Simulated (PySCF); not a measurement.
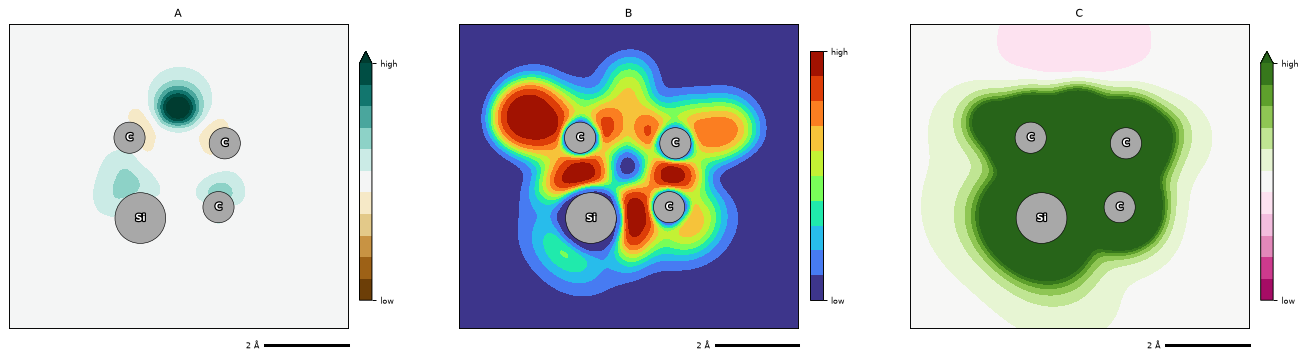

C$_{3}$H$_{8}$NSi (SMILES C1C[SiH2]C[N]1) (doublet): 3 fields on the plane of atoms C2, Si3 and C4, with unlabelled colour scales. Grey discs cover the atomic cores.

Geometry: GFN2-xTB.

The calculation used UKS B3LYP, pcH-1 on C H N Si, non-relativistic, mean-field spin-orbit, GIAO (PySCF 2.14.0, density-fitted response routines).

The panels show electron localisation function, electrostatic potential and spin density in some order. Assign them.

Answer. Panel A: spin density (confined to the atoms that carry the unpaired spin). Panel B: electron localisation function. Panel C: electrostatic potential (strongly positive close to the atoms, with negative regions outside electron-rich atoms). From the grid: C–C (1.55 Å): the ELF peaks at about 0.95 between the atoms: a covalent bond. C–Si (1.91 Å): the ELF peaks at about 0.95 between the atoms (a covalent bond).

Timing: the PySCF run behind this (13 atoms in its input) took 26 s (wall time) on one thread of Intel Xeon 6975P-C, with a peak memory of 0.84 GiB. The host was shared with other jobs, which can slow a run.
